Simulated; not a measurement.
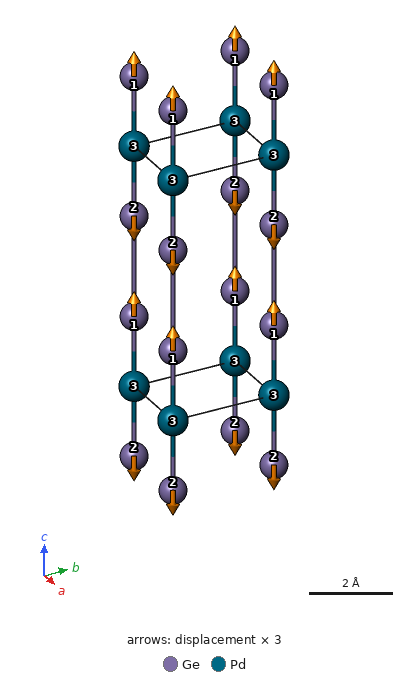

A relaxation of solid Ge2Pd (a generated structure, set up in P6/mmm) (coarse preliminary run). The starting structure is drawn; orange arrows show the displacements (the part carried along by the change of the cell is left out), 3 times their true length.

A ball-and-stick model of the cell of the calculation, seen slightly off an axis.

Method: DFT PBE, scalar-relativistic, plane waves, PAW.

Input
```yaml
crystal:
  lattice:
    - [3.51477103, 0.0, 0.0]
    - [-1.75738552, 3.043881, 0.0]
    - [0.0, 0.0, 6.03228104]
  atoms:
    - { symbol: Ge, position: [0.0, 0.0, 0.29087371] }
    - { symbol: Ge, position: [0.0, 0.0, 0.70912629] }
    - { symbol: Pd, position: [0.0, 0.0, 0.0] }
basis:
  ecutwfc: 420
kpoints:
  mp_grid: { grid: [6, 6, 4] }
hamiltonian:
  xc: pbe
scf:
  occupations: { method: gaussian, width: 0.1 }
  lower_state_search: "off"
output:
  forces: true
  stress: true
  eigenvalues: true
relax:
  adjacent_minimum: "off"
  f_tol: 0.04
  max_steps: 70
  cell: { stress_tol: 0.4 }
```

Launched with:
```bash
dft run input.yaml --threads 1 --pin off --max-ram 2560MiB --backend cpu --events-out ev --progress --plain --runs-dir out
```

### Atoms of which element are displaced furthest, and by how much?

Germanium: up to 0.21 Å, against 0.00 Å for palladium.

### What happened in the run?

The energy falls by 4032 meV per atom in 10 accepted moves (13 points after the start). Largest force component: 26 eV/Å at the start, 0.025 eV/Å at the end. The pressure goes from 73.50 to 0.06 GPa. The line search rejected the trial step at point 7 of the run, counted from 0. The SCF was repeated twice at an unchanged geometry on a basis and grid sized afresh for the cell, which shifted the energy by 46.7 meV per atom at most. The largest moves relative to the cell, 0.21 Å, are those of Ge1 and Ge2. Ge2 goes along −c. Pd stays in place. The volume changes by −15.3 %, with a = b 3.515 → 2.832 Å (−19.4 %), c 6.032 → 7.874 Å (+30.5 %). Some distances before and after: Ge1–Pd3 1.755 → 2.505 Å, Ge1–Ge1 3.515 → 2.832 Å, Ge1–Ge2 2.523 → 2.864 Å. The space group stays P6/mmm (No. 191).

Time and hardware: the PBE cell relaxation behind this (3 atoms in its input) took 17 s on one thread of AMD EPYC 9R14 (Zen 4), with a peak memory of 0.42 GiB. The host was shared with other jobs. The program was a development build.
